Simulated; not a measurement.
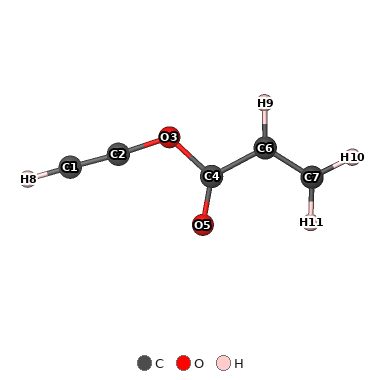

The system is C5H4O2, SMILES C#COC(=O)C=C; the picture shows the reference structure. Coordinates scanned: (1) dihedral O3–C4–C6–C7; (2) dihedral C4–C6–C7–H10. Nothing is relaxed (all other coordinates rigid). Grid: 10 × 10 points; 52 points were computed and 48 follow by symmetry. Points are written as (first, second). Energies: kcal/mol, counted from the relaxed molecule at the same level. The dihedral twists a double bond; near 90° a spin-restricted reference is unreliable. All numbers below come from an electronic-structure code, RKS PBE0-D4/def2-SVP.

Its coordinates:

```yaml
atoms:
  - { symbol: C, position_ang: [-0.4808, -2.7706, 1.8709] }
  - { symbol: C, position_ang: [-0.2343, -1.6532, 1.4869] }
  - { symbol: O, position_ang: [0.0471, -0.4268, 1.1457] }
  - { symbol: C, position_ang: [-0.0379, -0.0700, -0.1958] }
  - { symbol: O, position_ang: [-0.3580, -0.8421, -1.0445] }
  - { symbol: C, position_ang: [0.3215, 1.3508, -0.3423] }
  - { symbol: C, position_ang: [0.3114, 1.9207, -1.5496] }
  - { symbol: H, position_ang: [-0.7025, -3.7672, 2.2005] }
  - { symbol: H, position_ang: [0.5888, 1.8948, 0.5664] }
  - { symbol: H, position_ang: [0.5736, 2.9722, -1.6861] }
  - { symbol: H, position_ang: [0.0365, 1.3344, -2.4313] }
```

Range: dihedral O3–C4–C6–C7 from −180 to 144°; dihedral C4–C6–C7–H10 from −180 to 144°.

### What landscape does the calculation give?

The lowest grid point is at (−180°, −180°), 0 kcal/mol from the relaxed molecule at the same level. Some other grid points that lie below all their computed neighbours, which need not make them true minima: (−180°, 0°) (0.04 kcal/mol higher); (0°, 0°) (1.5 kcal/mol higher); (0°, −180°) (1.5 kcal/mol higher). The highest grid point, (−72°, −72°), lies 74 kcal/mol above the lowest.

```tsv
dihedral C4–C6–C7–H10 ↓, dihedral O3–C4–C6–C7 →	−180	−144	−108	−72	−36	0	36	72	108	144
144	16	18	23	25	21	17	17	22	23	19
108	60	64	71	74	67	60	61	67	70	64
72	60	64	70	67	61	60	67	74	71	64
36	16	19	23	22	17	17	21	25	23	18
0	0	2	7	7	3	1	3	7	7	2
−36	16	18	23	25	21	17	17	22	23	19
−72	60	64	71	74	67	60	61	67	70	64
−108	60	64	70	67	61	60	67	74	71	64
−144	16	19	23	22	17	17	21	25	23	18
−180	0	2	7	7	3	2	3	7	7	2
```

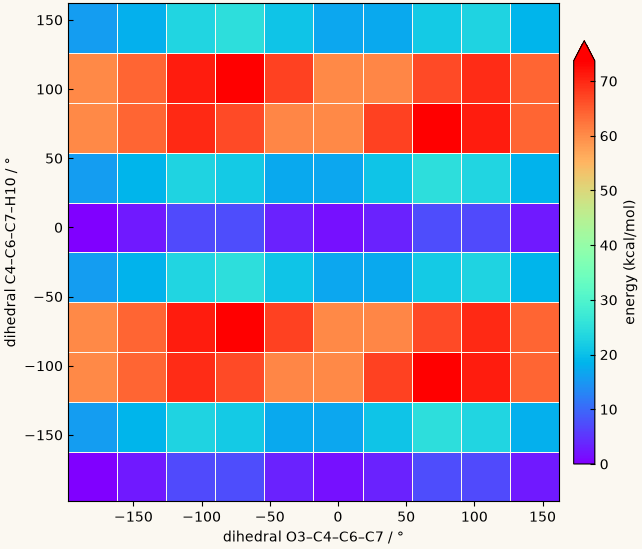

In the figure: one coloured cell a grid point, one colour for all values above the top of the scale.

Each point was launched as `dft run input.yaml --threads 1 --pin off --max-ram 2560MiB --backend cpu --events-out ev --progress --plain --runs-dir out`. The whole map (52 points run) took 6.4 min on 1 thread of Arm Neoverse V1, on a shared host.
